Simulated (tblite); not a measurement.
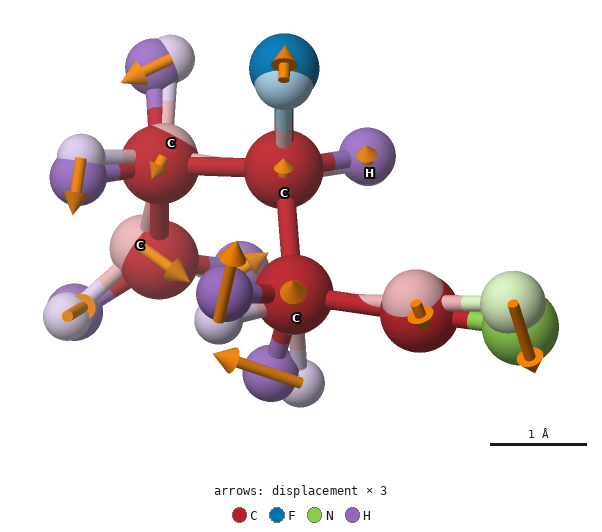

A relaxation of C₅H₇FN (multiplicity 2). The starting structure is drawn faded, the final one solid; orange arrows show the displacements, magnified 3 times. The two geometries are superimposed by the best rigid fit.

A ball-and-stick model, seen from a free direction.

Computed with GFN2-xTB geometry optimisation, gas phase (tblite). 

Question: What happened in the run?

Answer: An H atom moves most after the best rigid fit: 0.36 Å. Largest moves by element: H 0.36 Å, N 0.35 Å, C 0.21 Å, F 0.14 Å. Some distances before and after: C–C 1.495 → 1.537 Å, C–C 1.480 → 1.441 Å, C–F 1.407 → 1.378 Å, C–N 1.169 → 1.142 Å. Bond angles that change, for instance: C–C–H 114.8° → 109.4°, C–C–H 113.2° → 108.3°, C–C–H 105.0° → 109.2°. After 73 geometry steps the energy has fallen by 27.6 kJ/mol.

Timing: the GFN2-xTB geometry optimisation behind this (14 atoms in its input) took 0.26 s (wall time) on one thread of Arm Neoverse V2, with a peak memory of 0.17 GiB. The host was shared, so the time is rough.
